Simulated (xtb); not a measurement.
# C3H7AlSi (SMILES C#C[SiH2][CH2][AlH2]) at GFN2-xTB

Aim: the energy change on altering one bond length of C3H7AlSi at GFN2-xTB, from 2 runs. 

The results are computed with xtb 6.7.1.

17 further runs of the same task are left out: 17 set aside as unsound or not needed.

**1. The system as given**

C3H7AlSi: 12 atoms, total charge 0, spin state singlet. As SMILES, `C#C[SiH2][CH2][AlH2]`. Geometry: a GFN2-xTB relaxation, a rough one for these elements and not checked as a minimum. This is one conformer, not always the lowest.

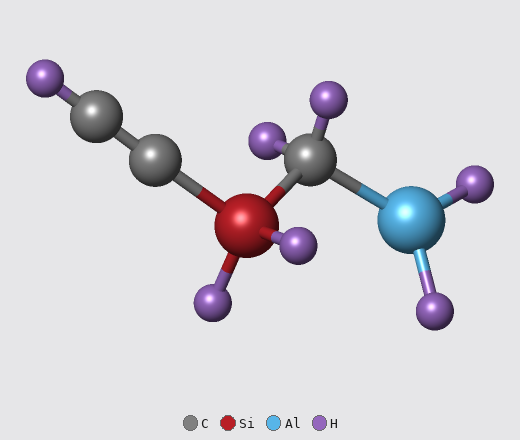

Viewed from a chosen angle; carbon grey, silicon red, aluminium blue, hydrogen purple.

**2. Energy and forces at GFN2-xTB**

struc.xyz reads:

```xyz
12
C3H7AlSi
C     -2.35172000    -1.33831000     1.99475000
C     -1.34539000    -1.17045000     1.35814000
Si     0.18874000    -0.87227000     0.35735000
C      0.02314000     0.85245000    -0.46224000
Al     1.58583000     1.34403000    -1.58043000
H     -3.22913000    -1.48819000     2.55655000
H      1.33913000    -0.91160000     1.27430000
H      0.27554000    -1.93233000    -0.65945000
H     -0.14067000     1.59383000     0.33346000
H     -0.90378000     0.86199000    -1.05353000
H      1.74724000     2.66133000    -2.38347000
H      2.81107000     0.39950000    -1.73543000
```

The run is started by

```bash
$ xtb struc.xyz -c 0 --json --grad | tee run.log
```

Log:

```text
* xtb version 6.7.1
[...]
          :  # basis functions                  39          :
[...]
          :  # electrons                        26          :
[...]
          :  Hamiltonian                  GFN2-xTB          :
[...]
          :  net charge                          0          :
          :  unpaired electrons                  0          :
[...]
   *** convergence criteria satisfied after 14 iterations ***
[...]
         ::                     SUMMARY                     ::
         :::::::::::::::::::::::::::::::::::::::::::::::::::::
         :: total energy             -12.686866441131 Eh    ::
         :: gradient norm              0.000564919608 Eh/a0 ::
         :: HOMO-LUMO gap              4.333508091398 eV    ::
         ::.................................................::
         :: SCC energy               -12.916664222914 Eh    ::
         :: -> isotropic ES            0.040966395112 Eh    ::
         :: -> anisotropic ES          0.004365763490 Eh    ::
         :: -> anisotropic XC          0.003434264640 Eh    ::
         :: -> dispersion             -0.007562261744 Eh    ::
         :: repulsion energy           0.229797781783 Eh    ::
         :: add. restraining           0.000000000000 Eh    ::
         :: total charge              -0.000000000000 e     ::
         :::::::::::::::::::::::::::::::::::::::::::::::::::::
[...]
        13        2.0000           -0.3775632             -10.2740 (HOMO)
        14                         -0.2183097              -5.9405 (LUMO)
[...]
     #   Z          covCN         q      C6AA      α(0)
     1   6 C        1.910    -0.080    33.282     9.317
     2   6 C        1.861    -0.126    34.661     9.510
     3  14 Si       3.670     0.479    97.865    18.957
     4   6 C        3.556    -0.262    26.994     7.584
     5  13 Al       2.683     0.348    94.156    19.800
     6   1 H        0.928     0.073     2.058     2.243
     7   1 H        0.916    -0.090     5.235     3.579
     8   1 H        0.916    -0.091     5.249     3.583
     9   1 H        0.923     0.043     2.406     2.426
    10   1 H        0.923     0.044     2.402     2.424
    11   1 H        0.880    -0.165     8.548     4.577
    12   1 H        0.880    -0.174     9.045     4.708
[...]
molecular dipole:
                 x           y           z       tot (Debye)
 q only:       -0.395      -0.327       0.390
   full:       -0.487      -0.048       0.294       1.451
molecular quadrupole (traceless):
[...]
          | TOTAL ENERGY              -12.686866441131 Eh   |
          | GRADIENT NORM               0.000564919608 Eh/α |
          | HOMO-LUMO GAP               4.333508091398 eV   |
           -------------------------------------------------
[...]
```

Standard error:

```text
normal termination of xtb
```

It took 0.029 s on 1 thread of Intel Xeon 6975P-C (Granite Rapids), shared host.

**3. The distorted shape at the same level**

in.coord reads:

```
$coord angs
    -2.2127010    -1.3397410     2.0834310  C
    -1.2063710    -1.1718810     1.4468210  C
     0.3277590    -0.8737010     0.4460310  Si
     0.1621590     0.8510190    -0.3735590  C
     1.7248490     1.3425990    -1.4917490  Al
    -3.0901110    -1.4896210     2.6452310  H
     1.4781490    -0.9130310     1.3629810  H
     0.4145590    -1.9337610    -0.5707690  H
    -0.0016510     1.5923990     0.4221410  H
    -0.9037800     0.8619900    -1.0535300  H
     1.8862590     2.6598990    -2.2947890  H
     2.9500890     0.3980690    -1.6467490  H
$end
```

The run is started by

```bash
$ xtb in.coord --chrg 0 --grad -P 1 | tee in.out
```

Log:

```text
* xtb version 6.7.1
[...]
          :  # basis functions                  39          :
[...]
          :  # electrons                        26          :
[...]
          :  Hamiltonian                  GFN2-xTB          :
[...]
          :  net charge                          0          :
          :  unpaired electrons                  0          :
[...]
   *** convergence criteria satisfied after 14 iterations ***
[...]
         ::                     SUMMARY                     ::
         :::::::::::::::::::::::::::::::::::::::::::::::::::::
         :: total energy             -12.676777570875 Eh    ::
         :: gradient norm              0.071361186904 Eh/a0 ::
         :: HOMO-LUMO gap              4.302060413817 eV    ::
         ::.................................................::
         :: SCC energy               -12.895167818581 Eh    ::
         :: -> isotropic ES            0.040016299665 Eh    ::
         :: -> anisotropic ES          0.004514290044 Eh    ::
         :: -> anisotropic XC          0.003918959038 Eh    ::
         :: -> dispersion             -0.007620967308 Eh    ::
         :: repulsion energy           0.218390247706 Eh    ::
         :: add. restraining           0.000000000000 Eh    ::
         :: total charge              -0.000000000000 e     ::
         :::::::::::::::::::::::::::::::::::::::::::::::::::::
[...]
        13        2.0000           -0.3777875             -10.2801 (HOMO)
        14                         -0.2196897              -5.9781 (LUMO)
[...]
     #   Z          covCN         q      C6AA      α(0)
     1   6 C        1.910    -0.080    33.285     9.317
     2   6 C        1.861    -0.125    34.651     9.508
     3  14 Si       3.670     0.477    97.919    18.963
     4   6 C        3.457    -0.241    28.220     8.011
     5  13 Al       2.682     0.343    94.268    19.811
     6   1 H        0.928     0.073     2.055     2.242
     7   1 H        0.916    -0.089     5.190     3.563
     8   1 H        0.916    -0.090     5.242     3.581
     9   1 H        0.923     0.046     2.376     2.410
    10   1 H        0.824     0.019     2.787     2.619
    11   1 H        0.880    -0.164     8.494     4.562
    12   1 H        0.880    -0.169     8.752     4.631
[...]
molecular dipole:
                 x           y           z       tot (Debye)
 q only:       -0.342      -0.330       0.417
   full:       -0.431      -0.051       0.326       1.379
molecular quadrupole (traceless):
[...]
          | TOTAL ENERGY              -12.676777570875 Eh   |
          | GRADIENT NORM               0.071361186904 Eh/α |
          | HOMO-LUMO GAP               4.302060413817 eV   |
           -------------------------------------------------
[...]
```

Standard error:

```text
normal termination of xtb
```

Wall time 0.029 s (1 thread of Intel Xeon 6975P-C (Granite Rapids), shared host).

**4. Summary of results**

Level: GFN2-xTB.

| quantity | value |
| --- | --- |
| first shape: total energy | -12.68687 Eh |
| first shape: dipole moment | 1.45 D |
| first shape: HOMO energy | -10.27 eV |
| first shape: LUMO energy | -5.94 eV |
| first shape: HOMO–LUMO gap | 4.33 eV |
| first shape: dispersion energy | -19.85 kJ/mol |
| first shape: largest force on an atom | 0.017 eV/Å |
| first shape: mean polarisability (D4 model) | 88.7 bohr³ |
| distorted shape: total energy | -12.67678 Eh |
| distorted shape: dipole moment | 1.38 D |
| distorted shape: HOMO energy | -10.28 eV |
| distorted shape: LUMO energy | -5.98 eV |
| distorted shape: HOMO–LUMO gap | 4.30 eV |
| distorted shape: dispersion energy | -20.01 kJ/mol |
| distorted shape: largest force on an atom | 2.792 eV/Å |
| distorted shape: mean polarisability (D4 model) | 89.2 bohr³ |
| energy change with the C4–H10 bond stretched from 1.099 to 1.264 Å | 0.275 eV |

With the C4–H10 bond stretched from 1.099 to 1.264 Å the energy rises by 0.27 eV (6.3 kcal/mol). Mulliken charges (distorted shape) run from -0.24 on C4 to +0.48 on Si3.
